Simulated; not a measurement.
The compound is MoS2 (1T sheet).

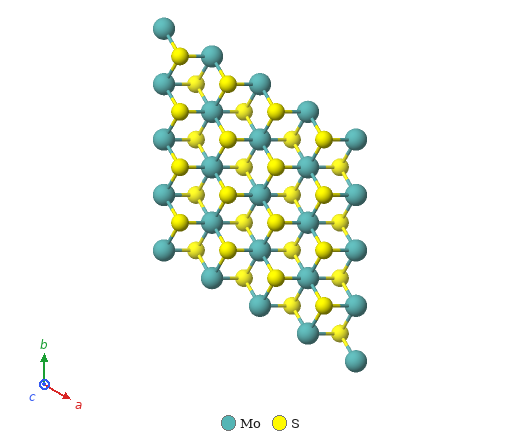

The structure (molybdenum teal, sulfur yellow). 4×4×1 cells are drawn. Some periodic images of atoms are drawn too.

The cell holds 3 atoms: 1 Mo and 2 S. Its edges and angles: a = 3.089 Å, b = 3.089 Å, c = 29.617 Å, α = 90.0°, β = 90.0°, γ = 120.0°. Vacuum lies along c.

```xyz
3
Lattice="0.0000 2.1843 2.1843 2.1843 -2.1843 0.0000 17.0995 17.0995 -17.0995" Properties=species:S:1:pos:R:3
Mo    5.4584    5.4584   -5.4584
S     7.8388    5.6545   -5.6545
S     5.2624    5.2624   -3.0780
```

The structure was relaxed with LDA. The structure was generated from a model, not taken from a measurement. The runs that relaxed it are not among those shown. The program's search for lower electronic states was switched off, so nothing shows that the state found is the lowest. PAW set soft_2, made with PBE.

A constrained-RPA run (non-magnetic LDA; Mo d + anion p, bands v7 to c4, 6×6×1 mesh, medium accuracy) builds 11 functions on bands 12 eV wide, with 14.0 electrons in the window. The bare on-site interaction is 13.3 eV and the bare J 0.49 eV.

Question: What U and J survive the screening?

On the Mo d shell, U = 6.62 eV (50 % of the bare value), U′ = 5.85 eV, J = 0.37 eV.

The parent state is non-magnetic and the interaction static (zero frequency); U depends on the window and the orbitals, so it belongs to this model alone. A window that holds the anion p bands defines a model with explicit ligands; its U belongs to that model and is not the U of DFT+U.

The run (SCF and constrained RPA, LDA, MoS2, 3 atoms, k-mesh 12×12×1, cutoff 420 eV, screening k-mesh 6×6×1) took 4.9 min on 4 threads of Arm Neoverse V1, shared host.

[Paths, hosts, dates, memory and timing lines, banners, echoed tables and standing remarks are left out of the program output.]

[Logs are printed without paths, hosts, clocks, repeated set-up lines and the standing remarks that a program may print on its own settings, such as how far it seeks lower states.]

[Runs of the session that timed out or met a known fault of the program may be left out.]

[Hosts, paths, dates, database ids (printed as entryN), source tags and the programs' standing remarks are cut or masked in the printed files.]
